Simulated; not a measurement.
## Rh(100) + 1 layer Pt(100) / 4.0 Å vacuum / Rh(100): current against voltage

How does Rh(100) + 1 layer Pt(100) / 4.0 Å vacuum / Rh(100) conduct as the bias rises, and where does the voltage fall?

Calculated with an electronic-structure code; plane-wave DFT, PBE, PAW files; density and current solved under bias between two reservoirs (Landauer), atoms on ideal sites; PAW set soft_1.

## Step 1: Set-up

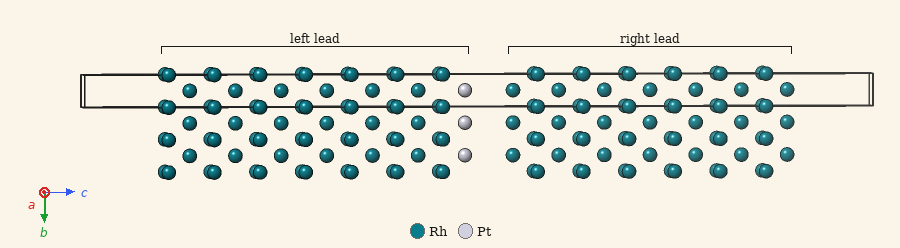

The cell as given, from the side, with the c axis across the page (rhodium blue, platinum light grey). 1×3×1 cells are drawn. Some periodic images of atoms are drawn too.

The cell holds 27 atoms: 26 Rh and 1 Pt. Its edges and angles: a = 2.689 Å, b = 2.689 Å, c = 65.631 Å, α = 90.0°, β = 90.0°, γ = 90.0°. It derives from Rh and Pt. Regions: left lead, 14 atoms (13 Rh and 1 Pt); right lead, 13 atoms (13 Rh). Vacuum lies along c.

## Step 2: Under bias

The density is solved on a 7×7 mesh with one point along the slab's normal, since vacuum closes the cell; the transmission takes a finer 16×16 mesh, because tunnelling weighs small parts of the zone. The current is taken at 300 K, and the energy step of 0.036 eV resolves that Fermi function; the density is filled with the wider smearing of 0.1 eV, which the coarser mesh needs. The outer part of each lead acts as a reservoir. Both signs of the bias are run because the two electrodes differ.

The input, input.yaml:

```yaml
crystal:
  lattice:
    - [2.6891977995, 0.0, 0.0]
    - [0.0, 2.6891977995, 0.0]
    - [0.0, 0.0, 65.630582501]
  atoms:
    - { symbol: Rh, position: [0.0, 0.0, 0.1066575937] }
    - { symbol: Rh, position: [0.5, 0.5, 0.135631129] }
    - { symbol: Rh, position: [0.0, 0.0, 0.1646046643] }
    - { symbol: Rh, position: [0.5, 0.5, 0.1935781996] }
    - { symbol: Rh, position: [0.0, 0.0, 0.2225517349] }
    - { symbol: Rh, position: [0.5, 0.5, 0.2515252702] }
    - { symbol: Rh, position: [0.0, 0.0, 0.2804988056] }
    - { symbol: Rh, position: [0.5, 0.5, 0.3094723409] }
    - { symbol: Rh, position: [0.0, 0.0, 0.3384458762] }
    - { symbol: Rh, position: [0.5, 0.5, 0.3674194115] }
    - { symbol: Rh, position: [0.0, 0.0, 0.3963929468] }
    - { symbol: Rh, position: [0.5, 0.5, 0.4253664822] }
    - { symbol: Rh, position: [0.0, 0.0, 0.4543400175] }
    - { symbol: Pt, position: [0.5, 0.5, 0.4847127862] }
    - { symbol: Rh, position: [0.5, 0.5, 0.5456599825] }
    - { symbol: Rh, position: [0.0, 0.0, 0.5746335178] }
    - { symbol: Rh, position: [0.5, 0.5, 0.6036070532] }
    - { symbol: Rh, position: [0.0, 0.0, 0.6325805885] }
    - { symbol: Rh, position: [0.5, 0.5, 0.6615541238] }
    - { symbol: Rh, position: [0.0, 0.0, 0.6905276591] }
    - { symbol: Rh, position: [0.5, 0.5, 0.7195011944] }
    - { symbol: Rh, position: [0.0, 0.0, 0.7484747298] }
    - { symbol: Rh, position: [0.5, 0.5, 0.7774482651] }
    - { symbol: Rh, position: [0.0, 0.0, 0.8064218004] }
    - { symbol: Rh, position: [0.5, 0.5, 0.8353953357] }
    - { symbol: Rh, position: [0.0, 0.0, 0.864368871] }
    - { symbol: Rh, position: [0.5, 0.5, 0.8933424063] }
kpoints:
  mp_grid: { grid: [7, 7, 1] }
hamiltonian:
  xc: pbe
  pseudopotentials: { kind: paw, paw: { folder: soft_1 } }
scf:
  occupations: { method: fermi_dirac, width: 0.1 }
  max_iter: 80
output:
  current_voltage:
    leads: [[5, 7], [19, 21]]
    bias: [0.5, -0.5, 1.0, -1.0]
    kmesh: [16, 16]
    de: 0.036
    electrode_ends: [13, 14]
  write_potential: true
  write_density: true
  volumetric_format: npy
  elf: true
```

Launch:

```sh
> dft run input.yaml --threads 4 --pin off --max-ram 15360MiB --backend cpu --events-out ev --progress --plain --runs-dir out
```

Numbers of over 12 decimals in the logs are rounded to 6 here.

Output:

```text
Engine: dft, aarch64-unknown-linux-gnu
Pseudopotentials: kind: paw
Pseudopotential: Rh, paw, valence charge 17, recommended cutoff 420 eV (normal), soft_1/Rh.paw
Pseudopotential: Pt, paw, valence charge 18, recommended cutoff 420 eV (normal), soft_1/Pt.paw
Functional definition: PBE
  parameter kappa = 0.804
  parameter beta = 0.066725
  exchange = pbe_x(kappa = kappa, mu = beta*pi^2/3)
  correlation = pbe_c(beta = beta)
Crystal: 27 atoms, lattice volume = 474.626 Å³
Basis set: ecut = 420 eV, 9399 PW (Γ)
Bands: 276, of which v1, the nominal top of the filled ones, is band 230 counted from 1 (229 counted from 0)
Symmetry: 8 space group operations
Space group: P4mm (ITA 99), of the structure as read, at distance tolerance 7.8e-5 Å
k-points: 10 of 49
Non-local potential: Rh, projectors of the file, l = 0: 3, l = 1: 2, l = 2: 2, l = 3: 1
Non-local potential: Pt, projectors of the file, l = 0: 3, l = 1: 2, l = 2: 2, l = 3: 1
PAW form: soft (Blöchl's): semilocal exchange-correlation on the pseudo side does not see the compensation charge
PAW one-centre angular grid: Rh, 590 points (default); XC on 64 Gauss nodes
PAW one-centre angular grid: Pt, 590 points (default); XC on 64 Gauss nodes
Initial density: superposition of atomic densities (neutral atoms: chi_scale 0, normalization atom)
Initial wavefunctions: pseudopotential atomic-orbital guess
Functional: x = pbe(κ = 0.804, μ = 0.219515), c = pbe(β = 0.066725)
SCF iter   1: F=—  HF=-179011.102999 eV  |F-HF|=—  |Δ(HF+E_count)|=         —  Δρ=9.59e-2  dr2=1.52e2  ethr=3.10e-3  ⟨swp⟩=6.1  Hψ=9351  notcnv=0  defer=65
preconditioner: auto → LDOS  [metal: Δε(μ)=0.014 eV  Ē_g=6.149 eV  σ=0.100 eV  W_gap=0.03  n_scr=172 (ndim 8)  ℏωp=26.6 eV  f_vac=0.188  D(μ)=29.51/eV (n_scr^D=326)  β→1.0]
SCF iter   2: F=—  HF=-179020.517618 eV  |F-HF|=—  |Δ(HF+E_count)|=    9.41e0  Δρ=1.26e-1  dr2=7.71e1  ethr=3.10e-3  ⟨swp⟩=3.2  Hψ=7330  notcnv=0  defer=95
SCF iter   3: F=—  HF=-178999.239113 eV  |F-HF|=—  |Δ(HF+E_count)|=    2.13e1  Δρ=2.68e-2  dr2=3.16e0  ethr=3.10e-3  ⟨swp⟩=2.1  Hψ=5688  notcnv=0  defer=129
SCF iter   4: F=—  HF=-178998.305501 eV  |F-HF|=—  |Δ(HF+E_count)|=   9.34e-1  Δρ=3.81e-3  dr2=2.32e-1  ethr=6.88e-4  ⟨swp⟩=3.7  Hψ=6538  notcnv=0  defer=126
SCF iter   5: F=—  HF=-178998.285245 eV  |F-HF|=—  |Δ(HF+E_count)|=   2.03e-2  Δρ=1.33e-3  dr2=5.38e-2  ethr=5.04e-5  ⟨swp⟩=2.1  Hψ=3972  notcnv=0  defer=124
SCF iter   6: F=—  HF=-178998.283272 eV  |F-HF|=—  |Δ(HF+E_count)|=   1.97e-3  Δρ=5.81e-4  dr2=7.39e-3  ethr=1.17e-5  ⟨swp⟩=2.0  Hψ=3836  notcnv=0  defer=124
SCF iter   7: F=—  HF=-178998.282916 eV  |F-HF|=—  |Δ(HF+E_count)|=   3.57e-4  Δρ=2.08e-4  dr2=7.12e-4  ethr=1.61e-6  ⟨swp⟩=2.0  Hψ=3811  notcnv=0  defer=124
SCF iter   8: F=—  HF=-178998.282859 eV  |F-HF|=—  |Δ(HF+E_count)|=   5.69e-5  Δρ=9.85e-5  dr2=2.19e-4  ethr=1.55e-7  ⟨swp⟩=2.1  Hψ=3857  notcnv=0  defer=124
SCF iter   9: F=—  HF=-178998.282834 eV  |F-HF|=—  |Δ(HF+E_count)|=   2.45e-5  Δρ=2.91e-5  dr2=1.17e-5  ethr=4.76e-8  ⟨swp⟩=1.5  Hψ=2869  notcnv=0  defer=124
SCF iter  10: F=—  HF=-178998.283415 eV  |F-HF|=—  |Δ(HF+E_count)|=   5.81e-4  Δρ=8.30e-6  dr2=9.06e-7  ethr=2.54e-9  ⟨swp⟩=2.0  Hψ=4069  notcnv=0  defer=124
SCF iter  11: F=—  HF=-178998.283415 eV  |F-HF|=—  |Δ(HF+E_count)|=   1.47e-7  Δρ=2.94e-6  dr2=2.25e-7  ethr=1.97e-10  ⟨swp⟩=2.6  Hψ=4521  notcnv=0  defer=124
SCF iter  12: F=-178998.283415 eV  HF=-178998.283415 eV  |F-HF|=9.02e-9  |Δ(HF+E_count)|=   6.08e-9  Δρ=1.04e-6  dr2=1.68e-8  ethr=2.17e-11  ⟨swp⟩=11.4  Hψ=8284  notcnv=0
SCF 1 converged in 12 iterations: F = -178998.283415 eV  dr2 = 1.68e-8
  greatest PAW one-centre occupation: 1.000 electrons in one spin orbital (limit 2), on the Pt atom at site 13 (counted from 0), in its partial waves of l = 0
bias +0 V, iteration  1: dr2 3.94e-2 eV, mean Fermi level 16.5204 eV
bias +0 V, iteration  2: dr2 4.88e-3 eV, mean Fermi level 16.5214 eV
bias +0 V, iteration  3: dr2 2.07e-4 eV, mean Fermi level 16.5202 eV
bias +0 V, iteration  4: dr2 7.56e-6 eV, mean Fermi level 16.5223 eV
bias +0 V, iteration  5: dr2 2.25e-6 eV, mean Fermi level 16.5234 eV
bias +0 V, iteration  6: dr2 2.77e-7 eV, mean Fermi level 16.5236 eV
bias +0 V, iteration  7: dr2 3.64e-8 eV, mean Fermi level 16.5236 eV
bias +0.5 V, iteration  1: dr2 1.46e3 eV, mean Fermi level 16.5002 eV
bias +0.5 V, iteration  2: dr2 9.40e1 eV, mean Fermi level 16.5277 eV
bias +0.5 V, iteration  3: dr2 7.11e0 eV, mean Fermi level 16.5188 eV
bias +0.5 V, iteration  4: dr2 3.53e-1 eV, mean Fermi level 16.5212 eV
bias +0.5 V, iteration  5: dr2 4.69e-3 eV, mean Fermi level 16.5213 eV
bias +0.5 V, iteration  6: dr2 8.57e-4 eV, mean Fermi level 16.5213 eV
bias +0.5 V, iteration  7: dr2 8.95e-4 eV, mean Fermi level 16.5202 eV
bias +0.5 V, iteration  8: dr2 1.43e-5 eV, mean Fermi level 16.5208 eV
bias +0.5 V, iteration  9: dr2 4.88e-6 eV, mean Fermi level 16.5208 eV
bias +0.5 V, iteration 10: dr2 3.22e-7 eV, mean Fermi level 16.5207 eV
bias +0.5 V, iteration 11: dr2 1.91e-8 eV, mean Fermi level 16.5207 eV
bias -0.5 V, iteration  1: dr2 2.81e0 eV, mean Fermi level 16.5364 eV
bias -0.5 V, iteration  2: dr2 4.71e-1 eV, mean Fermi level 16.5371 eV
bias -0.5 V, iteration  3: dr2 6.54e-3 eV, mean Fermi level 16.5368 eV
bias -0.5 V, iteration  4: dr2 4.05e-4 eV, mean Fermi level 16.5369 eV
bias -0.5 V, iteration  5: dr2 3.83e-4 eV, mean Fermi level 16.5356 eV
bias -0.5 V, iteration  6: dr2 7.21e-5 eV, mean Fermi level 16.5360 eV
bias -0.5 V, iteration  7: dr2 3.52e-6 eV, mean Fermi level 16.5362 eV
bias -0.5 V, iteration  8: dr2 8.80e-7 eV, mean Fermi level 16.5361 eV
bias -0.5 V, iteration  9: dr2 7.79e-8 eV, mean Fermi level 16.5361 eV
bias +1 V, iteration  1: dr2 1.56e1 eV, mean Fermi level 16.5203 eV
bias +1 V, iteration  2: dr2 2.03e0 eV, mean Fermi level 16.5238 eV
bias +1 V, iteration  3: dr2 2.03e-1 eV, mean Fermi level 16.5231 eV
bias +1 V, iteration  4: dr2 1.10e-2 eV, mean Fermi level 16.5231 eV
bias +1 V, iteration  5: dr2 1.09e-3 eV, mean Fermi level 16.5231 eV
bias +1 V, iteration  6: dr2 8.97e-4 eV, mean Fermi level 16.5210 eV
bias +1 V, iteration  7: dr2 1.53e-4 eV, mean Fermi level 16.5210 eV
bias +1 V, iteration  8: dr2 1.02e-5 eV, mean Fermi level 16.5212 eV
bias +1 V, iteration  9: dr2 1.89e-6 eV, mean Fermi level 16.5213 eV
bias +1 V, iteration 10: dr2 2.12e-7 eV, mean Fermi level 16.5213 eV
bias +1 V, iteration 11: dr2 8.99e-8 eV, mean Fermi level 16.5213 eV
bias -1 V, iteration  1: dr2 1.36e1 eV, mean Fermi level 16.5498 eV
bias -1 V, iteration  2: dr2 1.26e0 eV, mean Fermi level 16.5533 eV
bias -1 V, iteration  3: dr2 9.36e-2 eV, mean Fermi level 16.5515 eV
bias -1 V, iteration  4: dr2 8.57e-3 eV, mean Fermi level 16.5520 eV
bias -1 V, iteration  5: dr2 7.62e-3 eV, mean Fermi level 16.5480 eV
bias -1 V, iteration  6: dr2 1.92e-3 eV, mean Fermi level 16.5493 eV
bias -1 V, iteration  7: dr2 2.36e-4 eV, mean Fermi level 16.5500 eV
bias -1 V, iteration  8: dr2 7.76e-5 eV, mean Fermi level 16.5499 eV
bias -1 V, iteration  9: dr2 1.03e-5 eV, mean Fermi level 16.5497 eV
bias -1 V, iteration 10: dr2 7.41e-7 eV, mean Fermi level 16.5498 eV
bias -1 V, iteration 11: dr2 6.61e-8 eV, mean Fermi level 16.5498 eV
transmission: 207 of 2070 steps passed
transmission: 414 of 2070 steps passed
[...]
transmission: 2070 of 2070 steps passed
WARN: The output density's exchange-correlation potential varies sharply where the density is thin. Do not read a vacuum level from v_tot or v_xc, or from such a field of the output density. On a cell that repeats whose density bears no net charge and no dipole along the vacuum's axis use v_es (v_loc + v_h of the components); under efield.dipole_correction with no amplitude use v_es + v_field, which holds any externa [...]
SCF converged after 12 iterations
Free energy (F): -178998.283415 eV
Harris-Foulkes:  -178998.283415 eV  (|F-HF|=9.02e-9)
Internal energy: -178997.151598 eV  (E = F + TS)
E sigma→0 (E₀):  -178997.717507 eV
Entropy (-TS):   -1.131817 eV (-41.919 meV/atom)
Fermi energy:    16.519258 eV
--- Per-component energies (eV) ---
  E_band       = -5013.778774
  E_kinetic    = 14562.712960
  E_local      = -888486.025101  (includes V_loc(G=0)·N_el)
  E_nonlocal   = 7961.377401
  E_hartree    = 437815.720505
  E_xc         = -5475.288545
  E_vxc        = -6850.169465  (∫ρ·V_xc dr)
  E_paw        = -103171.915092  (= ΣΔE_a)
  E_vpaw       = -7833.034839  (= ΣTr[D̂ρ^β])
  E_aug_tail   = 0.003289  (compensation charges beyond the density's cutoff)
  E_ewald      = 357796.262985
  E_smearing   = -1.131817  (= −TS)
  E_closure    = 0.000000  (closes the sum)
  Σ components = -178998.283415   (vs F -178998.283415, Δ=0.00e0)
--- Band table (eV; the first three rows and the last of 10) ---
  k-point 0: bands = [... 226 lower, 16.1855, 16.2112, 16.2112, 16.2590, 16.2802, 16.2802, 16.3731, 16.4135, ... 42 higher]
  k-point 1: bands = [... 226 lower, 15.8239, 15.8645, 15.8764, 15.8831, 15.9601, 15.9650, 16.1099, 16.1337, ... 42 higher]
  k-point 2: bands = [... 226 lower, 15.9898, 16.0380, 16.0511, 16.0719, 16.1022, 16.1583, 16.1626, 16.1701, ... 42 higher]
  k-point 9: bands = [... 226 lower, 17.1851, 17.1852, 17.1882, 17.1886, 17.1931, 17.1936, 17.2017, 17.2117, ... 42 higher]
--- Current–voltage curve ---
  leads      : [5, 7] from 7.00 to 29.82 and [19, 21] from 35.81 to 58.63 Å, reservoirs outside 21.52 and 44.11
  electrodes : end at 31.81 and 35.81 Å
  density    : 289 bands, filled at a thermal energy of 1.000e-1 eV; current at 300 K
  bias (V)   current (A)   every other point   every other energy   edges, levels   drop (V)   electrons moved   misfit (meV)   iterations
        +0      0.0000e0            0.0000e0             0.0000e0        0.0000e0     +0.000            0.00e0           19.3   7
      +0.5     1.5140e-5           1.4058e-5            1.5147e-5       8.1769e-8     +0.421           6.86e-3           28.9   11
      -0.5    -1.3665e-5          -1.3507e-5           -1.3676e-5       9.8436e-8     -0.422          -6.75e-3           34.9   9
        +1     2.4529e-5           2.2683e-5            2.4485e-5       1.1092e-7     +0.865           1.36e-2           44.3   11
        -1    -2.3322e-5          -2.2565e-5           -2.3329e-5       3.3526e-7     -0.865          -1.44e-2           52.3   11
  At 0 V the conductance is 3.2111e-5 S, 4.4402e14 S/m².
```

Elapsed: 21 min, on 4 threads of Arm Neoverse V2, shared host; peak memory 3.6 GiB.

In the SCF lines HF is the Harris–Foulkes energy and dr2 the Hartree energy of the density residual, in eV; the loop may stop once dr2 is under the threshold and the program's other checks hold. Hψ counts applications of the Hamiltonian.

This step gave:

| Quantity | Value |
| --- | --- |
| free energy | -178998.2834 eV |
| energy at zero smearing | -178997.7175 eV |
| Fermi energy | 16.52 eV |
| conductance at 0 V | 4.44e14 S/m² |
| conductance at 0 V per cell | 0.4144 G₀ |
| current at 0.5 V | 1.51e-5 A |
| voltage drop at 0.5 V | 0.4209 V |
| current at -0.5 V | -1.37e-5 A |
| voltage drop at -0.5 V | -0.4219 V |
| current at 1 V | 2.45e-5 A |
| voltage drop at 1 V | 0.8647 V |
| current at -1 V | -2.33e-5 A |
| voltage drop at -1 V | -0.8652 V |
| cell area | 7.232 Å² |
| I/V at the lowest positive bias, per cell | 0.3908 G₀ |

Cell area 7.232 Å². Table of current through one cell, I by bias:

| bias (V) | current through one cell, I (μA) |
| --- | --- |
| -1.000 | -23.3 |
| -0.500 | -13.7 |
| 0.000 | 0 |
| 0.500 | 15.1 |
| 1.000 | 24.5 |

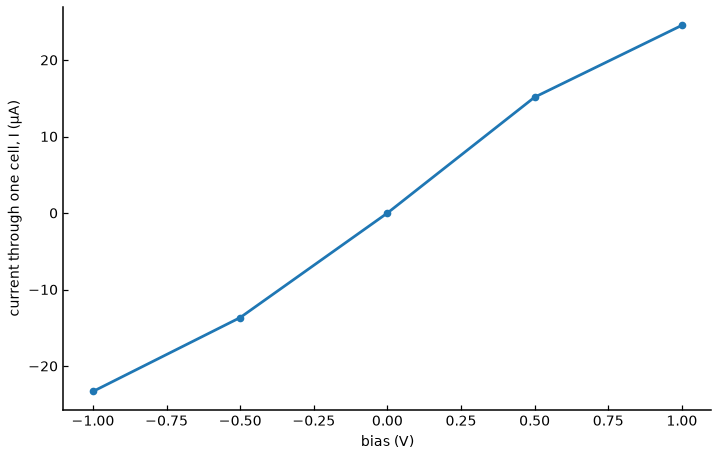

Current through one cell, I, plotted against bias.

Curves for up to five of the biases; the window between the two Fermi levels is ±V/2. Table of transmission per spin, zone mean by energy, zero at the mean Fermi level; read off at these points:

| energy (eV) | 0 V | 0.5 V | -0.5 V | 1 V | -1 V |
| --- | --- | --- | --- | --- | --- |
| -0.70 | - | - | - | 0.288 | 0.251 |
| -0.60 | - | - | - | 0.315 | 0.265 |
| -0.54 | - | 0.363 | 0.324 | 0.364 | 0.280 |
| -0.50 | - | 0.378 | 0.313 | 0.360 | 0.298 |
| -0.40 | - | 0.369 | 0.347 | 0.327 | 0.332 |
| -0.32 | - | 0.410 | 0.310 | 0.395 | 0.324 |
| -0.30 | - | 0.401 | 0.325 | 0.390 | 0.316 |
| -0.25 | 0.441 | 0.354 | 0.371 | 0.366 | 0.313 |
| -0.20 | 0.431 | 0.371 | 0.379 | 0.370 | 0.308 |
| -0.18 | 0.429 | 0.365 | 0.405 | 0.364 | 0.304 |
| -0.10 | 0.417 | 0.424 | 0.372 | 0.346 | 0.281 |
| -0.07 | 0.413 | 0.435 | 0.366 | 0.340 | 0.282 |
| -0.04 | 0.422 | 0.406 | 0.368 | 0.328 | 0.289 |
| 0.00 | 0.413 | 0.422 | 0.368 | 0.303 | 0.288 |
| 0.10 | 0.424 | 0.389 | 0.341 | 0.321 | 0.298 |
| 0.14 | 0.427 | 0.373 | 0.314 | 0.316 | 0.300 |
| 0.20 | 0.416 | 0.364 | 0.318 | 0.277 | 0.310 |
| 0.22 | 0.418 | 0.365 | 0.320 | 0.274 | 0.315 |
| 0.30 | - | 0.344 | 0.320 | 0.263 | 0.309 |
| 0.40 | - | 0.280 | 0.273 | 0.259 | 0.277 |
| 0.50 | - | 0.268 | 0.268 | 0.270 | 0.303 |
| 0.60 | - | - | - | 0.263 | 0.291 |
| 0.70 | - | - | - | 0.265 | 0.290 |

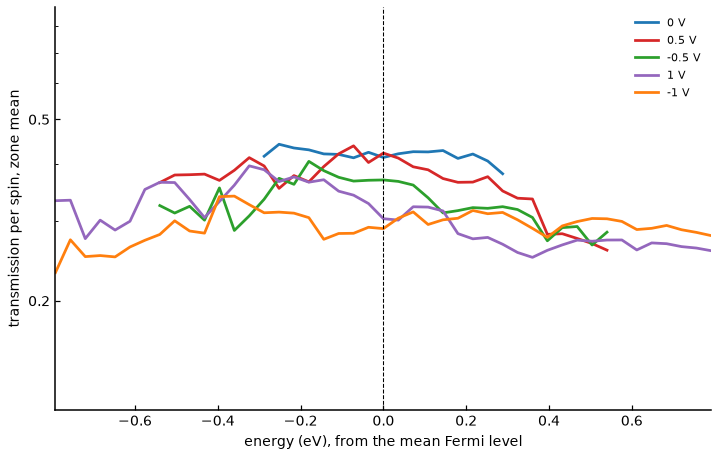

Transmission per spin, zone mean against energy.

The open channels of the leads at 0 V, zone mean by energy, zero at the Fermi level:

| energy (eV) | channels left | channels right |
| --- | --- | --- |
| -0.288 | 1.89 | 1.89 |
| -0.252 | 1.92 | 1.89 |
| -0.216 | 1.98 | 1.98 |
| -0.180 | 2.08 | 2.05 |
| -0.144 | 2.11 | 2.11 |
| -0.108 | 2.23 | 2.23 |
| -0.072 | 2.23 | 2.30 |
| -0.036 | 2.30 | 2.30 |
| 0.000 | 2.33 | 2.33 |
| 0.036 | 2.27 | 2.27 |
| 0.072 | 2.25 | 2.23 |
| 0.108 | 2.30 | 2.28 |
| 0.144 | 2.28 | 2.28 |
| 0.180 | 2.14 | 2.20 |
| 0.216 | 2.36 | 2.36 |
| 0.252 | 2.42 | 2.42 |
| 0.288 | 2.42 | 2.42 |

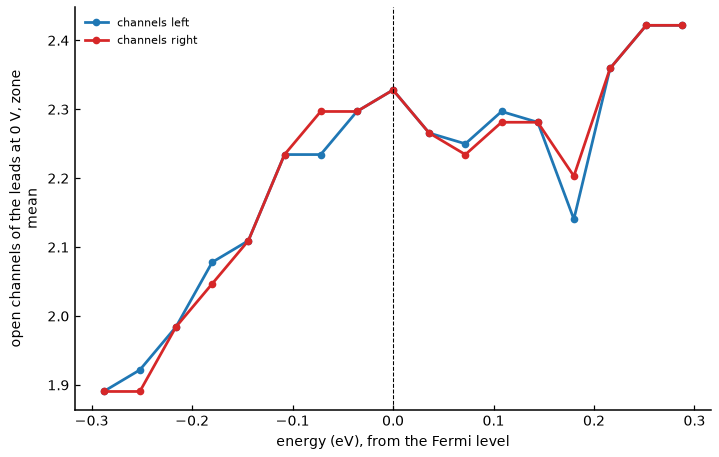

Open channels of the leads at 0 V, zone mean against energy.

(Continued in part 2 of 2.)

[Logs are printed without paths, hosts, clocks, repeated set-up lines and the standing remarks that a program may print on its own settings, such as how far it seeks lower states.]

[Hosts, paths, dates, database ids (printed as entryN), source tags and the programs' standing remarks are cut or masked in the printed files.]
